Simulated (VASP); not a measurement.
# Band edges against the vacuum: SiC(110), part 2 of 4

Where do the bulk band edges lie against the vacuum outside SiC(110)? The crystal is strained by +1 % in the plane, against this functional's own lattice.

VASP 6.6.1, plane waves and PAW; the level of theory is named at each step.

So far, gap on the k-mesh (eV): step 3 (band edges of the bulk) 1.41.

### Step 4. Relax the strained bulk along the normal

This step: PBE; plane waves and PAW (Si, C); invented cell (VASP 6.6.1).

System of this step: SiC. The structure is orthorhombic, space group Imm2 (No. 44). The conventional cell has a = 3.097 Å, b = 3.128 Å, c = 4.423 Å, α = 90.00°, β = 90.00°, γ = 90.00°. Nearest to Si lie 4 C at 1.90 to 1.92 Å. C has 4 Si at 1.90 to 1.92 Å nearest. Farther neighbours are not listed.

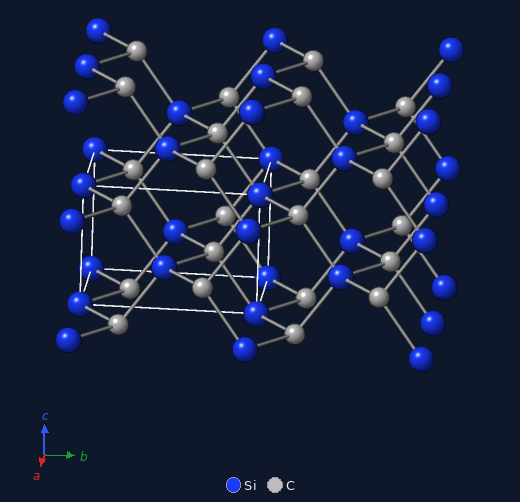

The cell of this step (silicon blue, carbon light grey). 2×2×2 cells are drawn. Some periodic images of atoms are drawn too.

With the plane strained, the crystal finds a new spacing along the normal.

INCAR reads:

```
SYSTEM = SiC
PREC = Accurate
ENCUT = 570
EDIFF = 1E-06
NELM = 120
ISMEAR = 0
SIGMA = 0.03
LREAL = .FALSE.
ALGO = Normal
GGA = PE
NBANDS = 14
LORBIT = 11
LWAVE = .FALSE.
LCHARG = .FALSE.
KPAR = 4
IBRION = 2
NSW = 30
ISIF = 3
EDIFFG = -0.01
POTIM = 0.4
LATTICE_CONSTRAINTS = .FALSE. .FALSE. .TRUE.
```

POSCAR reads:

```
SiC
1.0
    3.1277052168      0.0000000000      0.0000000000
    0.0000000000      4.4232431367      0.0000000000
    0.0000000000      0.0000000000      3.0967378384
Si C
2 2
Direct
    0.0000000000      0.0000000000      0.0000000000
    0.5000000000      0.5000000000      0.5000000000
    0.0000000000      0.7500000000      0.5000000000
    0.5000000000      0.2500000000      0.0000000000
```

KPOINTS reads:

```
Automatic mesh
0
Gamma
9 6 9
0 0 0
```

Potentials, in the order of the species: Si and C (PBE family, release 64).

Command:

```bash
mpirun -np 4 vasp_std
```

Log:

```text
[banner, memory and clock lines left out]
running    4 mpi-ranks, on    1 nodes
 distrk:  each k-point on    1 cores,    4 groups
 distr:  one band on    1 cores,    1 groups

 POSCAR found type information on POSCAR SiC
 POSCAR found :  2 types and       4 ions
 LDA part: xc-table for (Slater+PW92), standard interpolation
 POSCAR, INCAR and KPOINTS ok, starting setup
 FFT: planning ... GRIDC
 FFT: planning ... GRID_SOFT
 FFT: planning ... GRID
 WAVECAR not read
 entering main loop
       N       E                     dE             d eps       ncg     rms          rms(c)
DAV:   1     0.319940174406E+02    0.31994E+02   -0.75563E+03  2800   0.107E+03
DAV:   2    -0.305363549881E+02   -0.62530E+02   -0.57269E+02  3944   0.175E+02
DAV:   3    -0.335992522635E+02   -0.30629E+01   -0.30455E+01  3820   0.362E+01
DAV:   4    -0.336295363420E+02   -0.30284E-01   -0.30277E-01  3196   0.436E+00
DAV:   5    -0.336299531199E+02   -0.41678E-03   -0.41671E-03  3838   0.481E-01    0.120E+01
DAV:   6    -0.301788848147E+02    0.34511E+01   -0.85824E+00  3550   0.176E+01    0.533E+00
DAV:   7    -0.301243276766E+02    0.54557E-01   -0.97280E-01  3628   0.600E+00    0.239E+00
DAV:   8    -0.301090412524E+02    0.15286E-01   -0.49273E-02  3244   0.151E+00    0.542E-01
DAV:   9    -0.301078576527E+02    0.11836E-02   -0.72078E-03  3604   0.588E-01    0.128E-01
DAV:  10    -0.301081096894E+02   -0.25204E-03   -0.88475E-04  3508   0.192E-01    0.592E-02
DAV:  11    -0.301081268177E+02   -0.17128E-04   -0.12484E-04  3490   0.802E-02    0.142E-02
DAV:  12    -0.301081280927E+02   -0.12750E-05   -0.60045E-06  3406   0.175E-02    0.409E-03
DAV:  13    -0.301081285044E+02   -0.41172E-06   -0.19662E-07  2132   0.343E-03
   1 F= -.30108129E+02 E0= -.30108129E+02  d E =-.301081E+02
 curvature:   0.00 expect dE= 0.000E+00 dE for cont linesearch  0.000E+00
 trial: gam= 0.00000 g(F)=  0.655E-03 g(S)=  0.976E-03 ort = 0.000E+00 (trialstep = 0.100E+01)
 search vector abs. value=  0.163E-02
 bond charge predicted
       N       E                     dE             d eps       ncg     rms          rms(c)
DAV:   1    -0.301091588206E+02   -0.10307E-02   -0.38909E-02  3076   0.158E+00    0.103E-01
DAV:   2    -0.301089718425E+02    0.18698E-03   -0.45081E-04  3718   0.153E-01    0.550E-02
DAV:   3    -0.301088982977E+02    0.73545E-04   -0.14495E-04  3388   0.808E-02    0.107E-02
DAV:   4    -0.301088959813E+02    0.23164E-05   -0.14428E-05  3514   0.257E-02    0.497E-03
DAV:   5    -0.301088960648E+02   -0.83498E-07   -0.73544E-07  1994   0.640E-03
   2 F= -.30108896E+02 E0= -.30108896E+02  d E =-.767560E-03
 trial-energy change:   -0.000768  1 .order   -0.000761   -0.001631    0.000109
 step:   0.9385(harm=  0.9371)  dis= 0.00236  next Energy=   -30.108899 (dE=-0.771E-03)
 reached required accuracy - stopping structural energy minimisation
```

It took 33 s on 4 MPI ranks of AMD EPYC 7R43, shared host; peak memory 0.61 GiB.

Parts of OUTCAR (step 4):

```text
  LATTYP: Found a simple orthorhombic cell.
 ALAT       =     3.0967378384
 B/A-ratio  =     1.0100000000
 C/A-ratio  =     1.4283556980

 Subroutine GETGRP returns: Found  4 space group operations
 (whereof  4 operations were pure point group operations)

The static configuration has the point symmetry C_2v.

 Found    100 irreducible k-points:

   k-points           NKPTS =    100   k-points in BZ     NKDIM =    100   number of bands    NBANDS=     14

   dimension x,y,z NGX =    24 NGY =   36 NGZ =   24
   dimension x,y,z NGXF=    48 NGYF=   72 NGZF=   48

   ENCUT  =  570.0 eV  41.89 Ry    6.47 a.u.   6.09  8.61  6.03*2*pi/ulx,y,z

   NELECT =      16.0000    total number of electrons

 E-fermi :   7.9977

 k-point     1 :       0.0000    0.0000    0.0000
  band No.  band energies     occupation
    ...
      4       4.5682      2.00000
      5       4.7906      2.00000
      6       7.7121      2.00000
      7       7.7258      2.00000
      8       7.8327      2.00000
      9       9.1726      0.00000
     10      12.0549      0.00000
     11      13.5890      0.00000
     12      14.7079      0.00000
     13      14.8937      0.00000
    ...

 k-point     2 :       0.1111    0.0000    0.0000
  band No.  band energies     occupation
    ...
      4       3.7493      2.00000
      5       4.9058      2.00000
      6       6.9669      2.00000
      7       7.3992      2.00000
      8       7.8139      2.00000
      9       9.8319      0.00000
     10      12.7498      0.00000
     11      14.0516      0.00000
     12      14.6813      0.00000
     13      15.0754      0.00000
    ...

  Total       -1.6038162     -1.2499592      0.0263932      0.0000000      0.0000000      0.0000000
  in kB      -60.1629387    -46.8889248      0.9900703      0.0000000      0.0000000      0.0000000
  external PRESSURE =     -35.3539311 kB  Pullay stress =       0.0000000 kB

  energy-cutoff  :      570.00
  volume of cell :       42.71
      direct lattice vectors                 reciprocal lattice vectors
     3.127705217  0.000000000  0.000000000     0.319723225  0.000000000  0.000000000
     0.000000000  4.423243137  0.000000000     0.000000000  0.226078461  0.000000000
     0.000000000  0.000000000  3.087233731     0.000000000  0.000000000  0.323914574

 POSITION                                       TOTAL-FORCE (eV/Angst)
 -----------------------------------------------------------------------------------
      3.12771      0.00251      0.00000         0.000000     -0.002829     -0.000000
      1.56385      2.21414      1.54362         0.000000     -0.002829     -0.000000
      3.12771      3.31492      1.54362        -0.000000      0.002829      0.000000
      1.56385      1.10330      3.08723        -0.000000      0.002829      0.000000
 -----------------------------------------------------------------------------------
    total drift:                                0.000000      0.000080      0.000000

  FREE ENERGIE OF THE ION-ELECTRON SYSTEM (eV)
  ---------------------------------------------------
  free  energy   TOTEN  =       -30.1088960648 eV

  energy  without entropy=      -30.1088960648  energy(sigma->0) =      -30.10889606

 total charge
# of ion       s       p       d       tot
------------------------------------------
    1        0.705   0.949   0.000   1.654
    2        0.705   0.949   0.000   1.654
    3        0.833   1.680   0.000   2.512
    4        0.833   1.680   0.000   2.512
--------------------------------------------------
tot          3.076   5.256   0.000   8.332

[... 1 part as in an earlier step ...]

[... 7 further parts left out ...]
```

The run keeps the 4 symmetry operations of its start, so it cannot find a distortion of lower symmetry.

The steps of the relaxation:

```csv
step,energy less that of the first step (eV),largest force (eV/Å),pressure (GPa),volume (Å³)
1,0.0000,0.0651,-4.13,42.84
2,-0.0008,0.0028,-3.54,42.71
```

```csv
cell as run,before,after,change
a (Å),3.128,3.128,+0.0 %
b (Å),4.423,4.423,+0.0 %
c (Å),3.097,3.087,-0.3 %
volume (Å³/atom),10.71,10.68,-0.3 %
```

Final coordinates:

```xyz
4
Lattice="3.1277 0.0000 0.0000 0.0000 4.4232 0.0000 0.0000 0.0000 3.0872" Properties=species:S:1:pos:R:3 pbc="T T T"
Si    0.0000    0.0025    0.0000
Si    1.5639    2.2141    1.5436
C     0.0000    3.3149    1.5436
C     1.5639    1.1033    0.0000
```

Numbers from this step:

- electronic cycles: 18
- electrons: 16
- free energy (TOTEN): -30.11 eV
- Fermi energy: 7.998 eV
- gap on the k-mesh: 1.340 eV

The run ended after 2 ionic steps, 0.001 eV below its first step, once forces and stress met EDIFFG = -0.01.

No direct gap is given, since this cell folds other wave vectors onto the zone centre.

### Step 5. Band edges of the strained bulk

The strained bulk gives the band edges and core potentials for the line-up.

INCAR reads:

```
SYSTEM = SiC
PREC = Normal
ENCUT = 440
EDIFF = 1E-06
NELM = 120
ISMEAR = 0
SIGMA = 0.03
LREAL = .FALSE.
ALGO = Normal
GGA = PE
NBANDS = 14
LORBIT = 11
LWAVE = .FALSE.
LCHARG = .FALSE.
KPAR = 4
```

POSCAR reads:

```
SiC
1.0
    3.1277052168      0.0000000000      0.0000000000
    0.0000000000      4.4232431367      0.0000000000
    0.0000000000      0.0000000000      3.0872337306
Si C
2 2
Direct
    0.0000000000      0.0005682569      0.0000000000
    0.5000000000      0.5005682569      0.5000000000
    0.0000000000      0.7494317431      0.5000000000
    0.5000000000      0.2494317431      0.0000000000
```

KPOINTS reads:

```
Automatic mesh
0
Gamma
14 10 14
0 0 0
```

Command:

```bash
mpirun -np 4 vasp_std
```

Log:

```text
[... set-up lines as in an earlier step ...]
 entering main loop
       N       E                     dE             d eps       ncg     rms          rms(c)
DAV:   1     0.232230242803E+02    0.23223E+02   -0.64533E+03 10760   0.862E+02
DAV:   2    -0.310511443759E+02   -0.54274E+02   -0.49682E+02 14944   0.158E+02
DAV:   3    -0.336195134449E+02   -0.25684E+01   -0.25568E+01 14652   0.328E+01
DAV:   4    -0.336437981857E+02   -0.24285E-01   -0.24279E-01 12240   0.380E+00
DAV:   5    -0.336441418273E+02   -0.34364E-03   -0.34359E-03 14652   0.419E-01    0.120E+01
DAV:   6    -0.301882099207E+02    0.34559E+01   -0.85531E+00 13782   0.175E+01    0.538E+00
DAV:   7    -0.301300378821E+02    0.58172E-01   -0.96704E-01 13926   0.596E+00    0.243E+00
DAV:   8    -0.301148016365E+02    0.15236E-01   -0.48729E-02 12528   0.148E+00    0.545E-01
DAV:   9    -0.301135055621E+02    0.12961E-02   -0.74218E-03 14016   0.591E-01    0.130E-01
DAV:  10    -0.301137580800E+02   -0.25252E-03   -0.85515E-04 13632   0.189E-01    0.589E-02
DAV:  11    -0.301137774277E+02   -0.19348E-04   -0.11239E-04 13638   0.776E-02    0.143E-02
DAV:  12    -0.301137787162E+02   -0.12885E-05   -0.53368E-06 12852   0.166E-02    0.406E-03
DAV:  13    -0.301137791172E+02   -0.40099E-06   -0.20635E-07  8298   0.342E-03
   1 F= -.30113779E+02 E0= -.30113779E+02  d E =-.286277E-11
```

Wall time 28 s (4 MPI ranks); peak memory 0.85 GiB; 86 s of CPU time.

OUTCAR, selected parts (step 5):

```text
   k-points           NKPTS =    384   k-points in BZ     NKDIM =    384   number of bands    NBANDS=     14

   ENCUT  =  440.0 eV  32.34 Ry    5.69 a.u.   5.35  7.57  5.28*2*pi/ulx,y,z

   NELECT =      16.0000    total number of electrons

 E-fermi :   7.9504

 k-point     1 :       0.0000    0.0000    0.0000
  band No.  band energies     occupation
    ...
      4       4.5677      2.00000
      5       4.7900      2.00000
      6       7.7121      2.00000
      7       7.7261      2.00000
      8       7.8334      2.00000
      9       9.1726      0.00000
     10      12.0550      0.00000
     11      13.5880      0.00000
     12      14.7080      0.00000
     13      14.8939      0.00000
    ...

  Total       -1.6512173     -1.3002966     -0.0252325      0.0000000      0.0000000      0.0000000
  in kB      -61.9410657    -48.7771992     -0.9465313      0.0000000      0.0000000      0.0000000
  external PRESSURE =     -37.2215987 kB  Pullay stress =       0.0000000 kB

 POSITION                                       TOTAL-FORCE (eV/Angst)
 -----------------------------------------------------------------------------------
      0.00000      0.00251      0.00000         0.000000     -0.002739      0.000000
      1.56385      2.21414      1.54362         0.000000     -0.002739      0.000000
      0.00000      3.31492      1.54362         0.000000      0.002739      0.000000
      1.56385      1.10330      0.00000        -0.000000      0.002739      0.000000
 -----------------------------------------------------------------------------------
    total drift:                                0.000000     -0.000160     -0.000000

  FREE ENERGIE OF THE ION-ELECTRON SYSTEM (eV)
  ---------------------------------------------------
  free  energy   TOTEN  =       -30.1137791172 eV

  energy  without entropy=      -30.1137791172  energy(sigma->0) =      -30.11377912

[... 1 part as in an earlier step ...]

[... 14 further parts left out ...]
```

This step gave:

* electronic cycles: 13
* Fermi energy: 7.950 eV
* gap on the k-mesh: 1.290 eV

No direct gap is given, since this cell folds other wave vectors onto the zone centre.

[end of part 2 of 4]

[Lines on the potential files, build, host, timing and source positions are cut from VASP's logs without a mark.]

[Logs are printed without paths, hosts, clocks, repeated set-up lines and the standing remarks that a program may print on its own settings, such as how far it seeks lower states.]

[Hosts, paths, dates, database ids (printed as entryN), source tags and the programs' standing remarks are cut or masked in the printed files.]

[Runs that stopped without an error message from VASP are left out.]

[In band tables of VASP the shares of atoms and orbitals are scaled to a sum of 1 inside the atoms' spheres.]
